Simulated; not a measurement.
## Phonon calculation, with input and output: C$_{2}$H$_{2}$N$_{2}$

System: C$_{2}$H$_{2}$N$_{2}$.
Method: RKS B3LYP/def2-SVP.

It belongs to a series of runs on one base structure; here: vibrations at the highest image of the band.

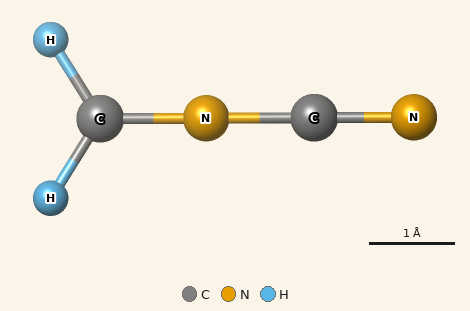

**Figure 1.** The structure (ball-and-stick view, seen on its broad side). Bond lengths as drawn: C–H 1.11 Å and C–N 1.18 to 1.27 Å.

**Summary**

- outcome: converged
- total energy: −5080.3427 eV
- mean-field energy: −5080.3427 eV
- largest force (length of the vector): 0.023 eV/Å
- hardware: 1 thread of Intel Xeon @ 2.70GHz, 189 GiB of memory available, shared host
- wall time: 44 s
- peak memory: 0.13 GiB

**Input**
```yaml
crystal:
  periodic: [false, false, false]
  atoms:
    - { symbol: C, position_ang: [-0.249656, 1.010292, -0.150543] }
    - { symbol: "N", position_ang: [0.048716, -0.192063, 0.025609] }
    - { symbol: C, position_ang: [0.350086, -1.415605, 0.210834] }
    - { symbol: "N", position_ang: [0.628316, -2.545795, 0.380832] }
    - { symbol: H, position_ang: [0.459407, 1.828461, 0.083349] }
    - { symbol: H, position_ang: [-1.236869, 1.314709, -0.550071] }
basis:
  gaussian: { orbitals: def2-SVP }
hamiltonian:
  xc: b3lyp
phonons: {}
```

Run as:
```bash
dft run input.yaml --threads 1 --pin off --max-ram 2048MiB --backend cpu --events-out ev --progress --plain --runs-dir out
```

**Output**
```
Engine: dft, x86_64-unknown-linux-gnu
Functional definition: B3LYP
  parameter a0 = 0.2
  parameter ax = 0.72
  parameter ac = 0.81
  exchange = (1 - a0 - ax)*slater_x + ax*b88_x + a0*exact_x
  correlation = (1 - ac)*vwn_rpa_c + ac*lyp_c
760 factors; integrals over basis functions are off by at most 3.4e-4 eV
mean field evaluation 1: about -5075.0159 eV, gradient 4.8e1 eV
mean field evaluation 2: about -5062.5613 eV, gradient 8.2e1 eV
mean field evaluation 4: about -5080.2807 eV, gradient 5.4e0 eV
mean field evaluation 8: about -5080.3423 eV, gradient 2.7e-1 eV
mean field -5080.34251288 eV, -186.6991437685 hartree, gradient 6.8e-5 eV, S^2 0.000000; 0 other end points of the search recorded, 0 dependent functions left out
the calculation of the forces begins
reference -5080.34270422 eV, -186.6991508002 hartree; 14, 14 occupied and 52, 52 virtual orbitals, 760 factors
these checks for a lower state are left out or cut short: stability, starts, cluster_reference, orbital_swaps, neighbouring_geometries, increment
760 factors; integrals over basis functions are off by at most 3.4e-4 eV
mean field evaluation 16: about -5080.3423 eV, gradient 1.6e-1 eV
mean field -5080.34236017 eV, -186.6991381564 hartree, gradient 2.6e-6 eV, S^2 0.000000; 0 other end points of the search recorded, 0 dependent functions left out
[... from here on the field's lines of each further geometry are left out, up to the last ...]
the calculation of the forces begins
reference -5080.34269105 eV, -186.6991503161 hartree; 14, 14 occupied and 52, 52 virtual orbitals, 760 factors
these checks for a lower state are left out or cut short: stability, starts, cluster_reference, orbital_swaps, neighbouring_geometries, increment
760 factors; integrals over basis functions are off by at most 3.4e-4 eV
mean field -5080.34249177 eV, -186.6991429926 hartree, gradient 1.4e-6 eV, S^2 0.000000; 0 other end points of the search recorded, 0 dependent functions left out
the calculation of the forces begins
reference -5080.34268311 eV, -186.6991500244 hartree; 14, 14 occupied and 52, 52 virtual orbitals, 760 factors
WARN: phonons: modes at or below zero, which the zero-point energy, F, S and C_V leave out: 1, the lowest at -347.64 cm⁻¹. A minimum has none, and a first-order saddle one
Total energy: -5080.34270422 eV, -186.6991508002 hartree
Atom 0 at    -0.249656     1.010292    -0.150543 Å, force     0.004447    -0.003983    -0.007983 eV/Å
Atom 1 at     0.048716    -0.192063     0.025609 Å, force    -0.009129     0.011884     0.016863 eV/Å
Atom 2 at     0.350086    -1.415605     0.210834 Å, force     0.006426    -0.016865    -0.010199 eV/Å
Atom 3 at     0.628316    -2.545795     0.380832 Å, force    -0.001739     0.009146     0.001045 eV/Å
Atom 4 at     0.459407     1.828461     0.083349 Å, force    -0.003839    -0.001204    -0.001297 eV/Å
Atom 5 at    -1.236869     1.314709    -0.550071 Å, force     0.003834     0.001023     0.001572 eV/Å
Dipole moment:    -0.240269     0.973067    -0.145251 e Å
Vibrations: -347.64 244.12 447.77 580.51 971.98 1066.88 1180.96 1525.59 1920.56 2307.22 2985.59 3067.71 cm⁻¹, zero-point energy 1.010402 eV
```

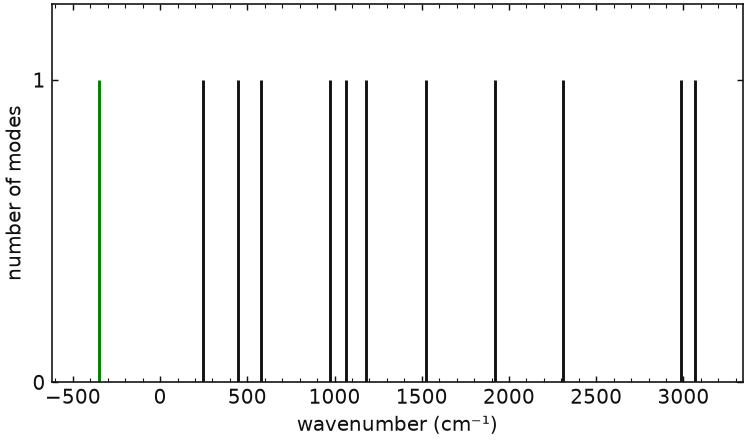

**Figure 2.** Harmonic vibrational wavenumbers from the force constants; neighbouring modes closer than 16 cm⁻¹ are counted in one stick, and imaginary ones are drawn at negative wavenumbers. 12 modes from 348i to 3068 cm⁻¹, 1 imaginary beyond 8i (348i cm⁻¹): a first-order saddle point, if the geometry is stationary.
